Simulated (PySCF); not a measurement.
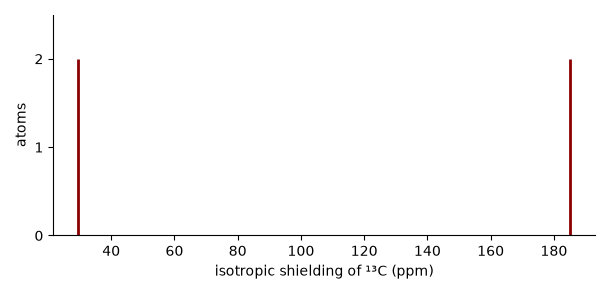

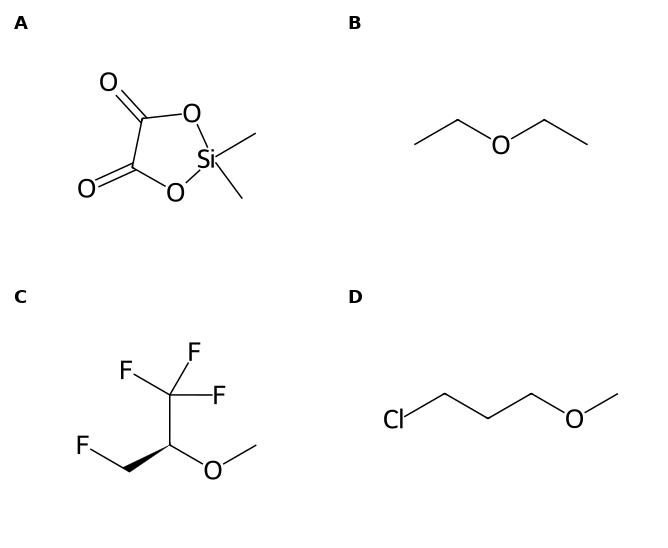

The sticks are computed shieldings of one of the molecules, for one fixed geometry (GFN2-xTB) with near-equal lines merged to their mean. Low shielding means a high chemical shift. Method: GIAO PBE0/pcSseg-1 NMR shielding, non-relativistic, gas phase (PySCF 2.14.0).

Which molecule gives this pattern?

Answer. A, `C[Si]1(C)OC(=O)C(=O)O1`. Its 4 C atoms give lines at 29.4 (2 atoms), 185.2 (2 atoms) ppm.

The geometry is semi-empirical. Around Si such bond lengths and angles can be off by a tenth of an ångström or more and by several degrees, and values that hang on the shape move with them.

Run times: 4 timed runs behind this (PBE0/pcSseg-1 NMR shielding; inputs of 15 atoms) took 27 to 76 s of wall time each, on one thread (processor not recorded).
